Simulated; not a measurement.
# Single-point calculation of AlNi3

AlNi3 (16 atoms in the cell), computed with DFT, PBEsol, plane waves, PAW.

The structure was made by swapping elements on the sites of another compound; it need not be a known phase. The run did not end well.

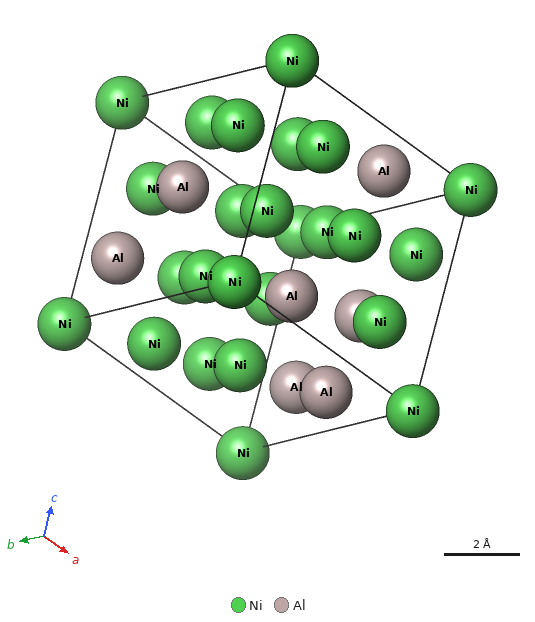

The structure as given in the input (spheres-only view of the cell of the calculation, seen at an oblique angle). An atom can appear more than once, as a periodic image.

Input
```yaml
crystal:
  lattice:
    - [-3.503994, 3.503237, 3.561192]
    - [3.50399, -3.50322, 3.561171]
    - [3.532641, 3.531867, -3.561176]
  atoms:
    - { symbol: Ni, position: [0.5016187523, 0.9924121472, 0.4946998805] }
    - { symbol: Al, position: [0.0203865654, 0.5108283466, 0.5318789318] }
    - { symbol: Ni, position: [0.9941919926, 0.9936449923, 0.9885015921] }
    - { symbol: Ni, position: [0.5037757701, 0.5010729954, 0.0055178621] }
    - { symbol: Al, position: [0.4710209168, 0.24672763, 0.2506783465] }
    - { symbol: Al, position: [0.0032783738, 0.7789853061, 0.2506755966] }
    - { symbol: Ni, position: [0.0054724999, 0.2445383508, 0.7506824106] }
    - { symbol: Ni, position: [0.5054777056, 0.7445412154, 0.7506838011] }
    - { symbol: Ni, position: [0.7498723712, 0.5001503131, 0.7506808586] }
    - { symbol: Ni, position: [0.2498678994, 0.0001466949, 0.7506857536] }
    - { symbol: Ni, position: [0.2339401533, 0.5047219219, 0.2506799861] }
    - { symbol: Ni, position: [0.7452921786, 0.0160728518, 0.2506809599] }
    - { symbol: Ni, position: [0.7489189642, 0.7462236863, 0.4958104178] }
    - { symbol: Ni, position: [0.2563679984, 0.2558119326, 0.5128461666] }
    - { symbol: Ni, position: [0.2576069209, 0.7484103555, 0.006682888] }
    - { symbol: Al, position: [0.7391799536, 0.2296505954, 0.9694972057] }
basis:
  ecutwfc: "600 eV"
kpoints:
  mp_grid: { grid: [6, 6, 6] }
hamiltonian:
  xc: pbesol
scf:
  occupations: { method: tetrahedron }
output:
  forces: true
  eigenvalues: true
  stress: true
```

Run on 4 threads of Intel Xeon @ 2.50GHz (Skylake/Cascade Lake), 189 GiB of memory available, shared host.

Launched with:
```bash
dft run input.yaml --threads 4 --pin off --max-ram 9216MiB --backend cpu --events-out ev --progress --plain --runs-dir out
```

The program's output
```
Warning: output.forces, output.stress, relax.cell or npt_langevin: where a Kohn–Sham band that disperses or a degenerate level is filled in part under the method tetrahedron, the forces or the stress that this run publishes need not agree with its energy (scf.occupations.method in the input reference, under Limitations); prefer a smearing scheme for the forces or the stress
Warning: the atoms were moved onto the symmetric positions of the space group found under crystal.symmetry.tolerance 1.0e-5 (fractional; no operation is sought that the atoms, as they stand in a round, miss by more than twice it, and no atom is moved by as much as it), and the run uses the moved positions. Before a round's move an operation carried an atom to 3.04e-5 Å from where it should land, the largest such distance. Atom 8 (counting from 0) moved farthest, by 1.52e-5 Å; the longest move in fractions of the cell, of whichever atom, is 0.42 of the tolerance, in 1 round. To run the atoms as typed, lower crystal.symmetry.tolerance until the operations that they miss are no longer found, or set crystal.symmetry.detect: false (a key that needs symmetry detection or time reversal refuses this as the deck is read). The positions used, in the order of the run's atom list: position: [0.5016196707312499, 0.9924130656312501, 0.4946998805]; position: [0.020385003231250056, 0.51082678443125, 0.5318789318]; position: [0.99419072413125, 0.99364372383125, 0.9885015921]; position: [0.5037767463312499, 0.50107397163125, 0.0055178621]; position: [0.47102203158125, 0.24672885433124997, 0.25067697155]; position: [0.003280973081249991, 0.77898779583125, 0.25067697155]; position: [0.005473970731250006, 0.24453865108125, 0.75068310585]; position: [0.5054773106312499, 0.7445419909812501, 0.75068310585]; position: [0.74987214288125, 0.50015051158125, 0.7506833061]; position: [0.24986565038125003, 0.00014401908124993978, 0.7506833061]; position: [0.23394055863125005, 0.50472177953125, 0.25068047299999996]; position: [0.74529154933125, 0.016072770231249978, 0.25068047299999996]; position: [0.74891927578125, 0.74622399788125, 0.4958104178]; position: [0.25636754413125007, 0.25581147833125, 0.5128461666]; position: [0.25760615463125, 0.74840958923125, 0.006682888]; position: [0.7391797098812499, 0.22965035168125006, 0.9694972057]; The lattice was moved too: crystal.lattice misses the space group found at crystal.symmetry.tolerance 1.0e-5 in a digit that the deck types, which is why this is a warning: making the lattice exact moves one of its numbers by a whole unit of that number's last typed decimal, or more. The operation that it misses by the most changes a squared length by the fraction 9.67e-6. The run uses the lattice that is a stretch of the typed one, with no rotation, onto the one that keeps every operation to a double's rounding (on a very oblique basis the stretch itself rounds by more); the deck's lattice vector that moved farthest moved by 1.35e-5 Å. To run the lattice as typed, set crystal.symmetry.tolerance under 9.67e-6, the least fraction by which an operation that the lattice misses changes a squared length (the same key also sets how far an atom may lie from its image, so lowering it can lose operations that the atoms keep only within it), or set crystal.symmetry.detect: false, as for the atoms. crystal.lattice made exact, in Å and degrees: [[-3.503991718266843, 3.5032286951788474, 3.561181585232336], [3.503992281741478, -3.5032283048442987, 3.5611814147890426], [3.532638718260296, 3.531875304839363, -3.5611819730510974]]. Pasted over the deck's crystal.lattice, beside positions in fractional coordinates, it runs the same cell (given as lengths and angles, that cell in the form's own orientation, a rigid turn of the misfit's size from the one run here, for which a checkpoint.post_process_only pass over this run's state can be refused: where this run relaxes nothing, give such a pass this deck's own crystal.lattice, as typed; behind a relaxation, as crystal.lattice, the state's own cell, identity.cell in its checkpoint.json), and a matrix so pasted ends this notice, except on a very skew basis of the lattice, where the rounding of the pasted numbers themselves can read as a misfit: the cell is then moved again, and that move is told again. The lattice as run is in this notice's lattice.as_run_ang field (Run.prep()["deck_notices"] in Python, the deck_notice line of an events file, deck_notices of dft run --dry-run=json, or deck_notices in record.json in the deck's checkpoint.write directory).
band count auto-derived: 138 (N_el = 228.0; filled up to band 114; 137 by the electrons, moments and atoms)
Engine: dft, x86_64-unknown-linux-gnu
Pseudopotentials: kind: paw
Pseudopotential: Ni, paw, valence charge 18, recommended cutoff 420 eV (normal), Ni.paw
Pseudopotential: Al, paw, valence charge 3, recommended cutoff 420 eV (normal), Al.paw
Functional definition: PBEsol
  exchange = pbesol_x
  correlation = pbesol_c
Crystal: 16 atoms, lattice volume = 176.288 Å³
Basis set: ecut = 600 eV, 5871 PW (Γ), exchange–correlation on 100×100×100 points (8 copies of the dense FFT grid, shifted against one another)
Bands: 138, of which v1, the nominal top of the filled ones, is band 114 counted from 1 (113 counted from 0)
Symmetry: 2 space group operations
Space group: Cm (ITA 8), of the structure as read, at distance tolerance 5.6e-5 Å
k-points: 68 of 216 (time reversal used)
Non-local potential: Ni, projectors of the file, l = 0: 3, l = 1: 2, l = 2: 3, l = 3: 1
Non-local potential: Al, projectors of the file, l = 0: 2, l = 1: 2, l = 2: 1
PAW form: soft (Blöchl's): semilocal exchange-correlation on the pseudo side does not see the compensation charge
PAW frozen core: Ni, regenerated for the run's functional, and the local potential with it (the file was generated under x = pbe(κ = 0.804, μ = 0.2195149727645171), c = pbe(β = 0.06672455060314922))
PAW frozen core: Al, regenerated for the run's functional, and the local potential with it (the file was generated under x = pbe(κ = 0.804, μ = 0.2195149727645171), c = pbe(β = 0.06672455060314922))
PAW one-centre angular grid: Ni, 590 points (default); XC on 64 Gauss nodes
PAW one-centre angular grid: Al, 110 points (default); XC on 64 Gauss nodes
Initial density: superposition of atomic densities (neutral atoms: chi_scale 0, normalization atom), corrected by the library's trained network
Initial wavefunctions: pseudopotential atomic-orbital guess
Functional: x = pbesol(κ = 0.804, μ = 0.12345679012345678), c = pbesol(β = 0.046)
SCF iter   1: F=—  HF=-71763.624626 eV  |F-HF|=—  |Δ(HF+E_count)|=         —  Δρ=2.43e-2  dr2=5.84e-1  ethr=1.77e-3  ⟨swp⟩=4.0  Hψ=36930  notcnv=0  defer=261
preconditioner: auto → Kerker (q_TF=auto, 2.848 Å⁻¹)  [metal: no gap  n_scr=78 (ndim 8)  ℏωp=32.1 eV  f_vac=0.000]
SCF iter   2: F=—  HF=-71763.639311 eV  |F-HF|=—  |Δ(HF+E_count)|=   1.47e-2  Δρ=2.71e-2  dr2=9.00e-1  ethr=2.56e-4  ⟨swp⟩=3.0  Hψ=18880  notcnv=0  defer=1016
SCF iter   3: F=—  HF=-71763.541788 eV  |F-HF|=—  |Δ(HF+E_count)|=   9.75e-2  Δρ=8.70e-3  dr2=1.16e-1  ethr=2.56e-4  ⟨swp⟩=3.0  Hψ=13315  notcnv=0  defer=1016
SCF iter   4: F=—  HF=-71763.534803 eV  |F-HF|=—  |Δ(HF+E_count)|=   6.98e-3  Δρ=2.33e-3  dr2=6.44e-3  ethr=5.07e-5  ⟨swp⟩=2.2  Hψ=12870  notcnv=0  defer=1016
SCF iter   5: F=—  HF=-71763.535273 eV  |F-HF|=—  |Δ(HF+E_count)|=   4.70e-4  Δρ=5.01e-3  dr2=3.58e-2  ethr=2.83e-6  ⟨swp⟩=3.0  Hψ=16637  notcnv=0  defer=1016
SCF iter   6: F=—  HF=-71763.532972 eV  |F-HF|=—  |Δ(HF+E_count)|=   2.30e-3  Δρ=9.10e-4  dr2=1.79e-3  ethr=2.83e-6  ⟨swp⟩=3.0  Hψ=13315  notcnv=0  defer=1016
SCF iter   7: F=—  HF=-71763.532968 eV  |F-HF|=—  |Δ(HF+E_count)|=   3.81e-6  Δρ=1.62e-3  dr2=3.84e-3  ethr=7.86e-7  ⟨swp⟩=3.0  Hψ=13868  notcnv=0  defer=1016  recentre
SCF iter   8: F=—  HF=-71763.532702 eV  |F-HF|=—  |Δ(HF+E_count)|=   2.66e-4  Δρ=2.40e-4  dr2=1.37e-4  ethr=7.86e-7  ⟨swp⟩=3.0  Hψ=12174  notcnv=0  defer=1016
SCF iter   9: F=—  HF=-71763.532653 eV  |F-HF|=—  |Δ(HF+E_count)|=   4.86e-5  Δρ=3.04e-4  dr2=1.30e-4  ethr=6.00e-8  ⟨swp⟩=3.0  Hψ=16621  notcnv=0  defer=1016
SCF iter  10: F=—  HF=-71763.532664 eV  |F-HF|=—  |Δ(HF+E_count)|=   1.03e-5  Δρ=2.75e-4  dr2=1.04e-4  ethr=5.68e-8  ⟨swp⟩=3.0  Hψ=13927  notcnv=0  defer=1016
SCF iter  11: F=—  HF=-71763.532649 eV  |F-HF|=—  |Δ(HF+E_count)|=   1.46e-5  Δρ=1.41e-4  dr2=2.80e-5  ethr=4.57e-8  ⟨swp⟩=2.9  Hψ=10425  notcnv=0  defer=1016
SCF iter  12: F=—  HF=-71763.532466 eV  |F-HF|=—  |Δ(HF+E_count)|=   1.83e-4  Δρ=1.23e-4  dr2=2.18e-5  ethr=1.23e-8  ⟨swp⟩=3.0  Hψ=13506  notcnv=0  defer=1016
SCF iter  13: F=—  HF=-71763.532463 eV  |F-HF|=—  |Δ(HF+E_count)|=   2.91e-6  Δρ=5.59e-5  dr2=4.35e-6  ethr=9.54e-9  ⟨swp⟩=2.0  Hψ=8863  notcnv=0  defer=1016
SCF iter  14: F=—  HF=-71763.532459 eV  |F-HF|=—  |Δ(HF+E_count)|=   3.68e-6  Δρ=4.32e-5  dr2=2.70e-6  ethr=1.91e-9  ⟨swp⟩=2.8  Hψ=10813  notcnv=0  defer=1016
SCF iter  15: F=—  HF=-71763.532460 eV  |F-HF|=—  |Δ(HF+E_count)|=   5.31e-7  Δρ=1.13e-5  dr2=1.41e-7  ethr=1.19e-9  ⟨swp⟩=2.3  Hψ=9359  notcnv=0  defer=1016
SCF iter  16: F=—  HF=-71763.532460 eV  |F-HF|=—  |Δ(HF+E_count)|=   3.40e-7  Δρ=1.36e-5  dr2=2.58e-7  ethr=4.39e-11  ⟨swp⟩=8.3  Hψ=43698  notcnv=0
```

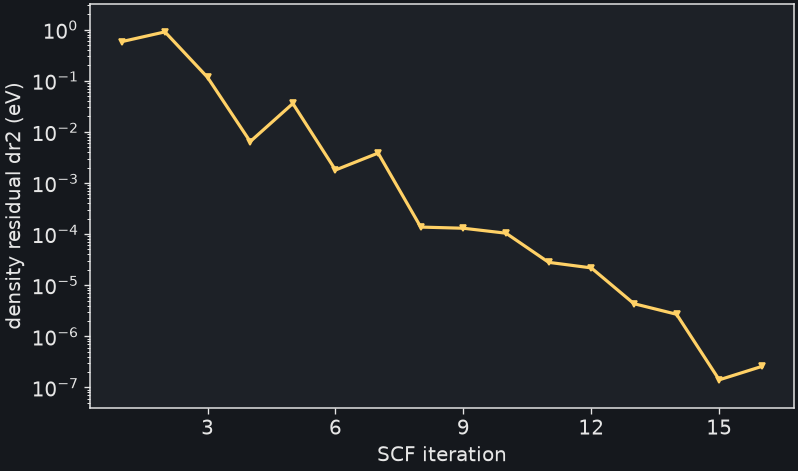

Convergence of the self-consistent field: density residual dr2 against the SCF iteration. The run ended after 16 iterations.

```
Error: SIGTERM received: cancelled by the caller after 16 completed SCF iterations
```

What the run reported

| quantity | value |
| --- | --- |
| outcome | stopped at the time limit |
| space group (tolerance 0.01 Å) | Fmm2 (42) |
| wall time | 2.7 min (CPU time 11 min) |
| peak memory | 2.3 GiB |

Settings chosen away from the usual ones: basis.ecutwfc set to 600 eV (from 420); scf.occupations.width removed; scf.occupations.method set to tetrahedron (from gaussian). The run was cut off by its time limit, so the output is incomplete. Warnings of the run: the structure was made exactly symmetric; forces and stress from tetrahedron occupations may miss the slope of the energy.
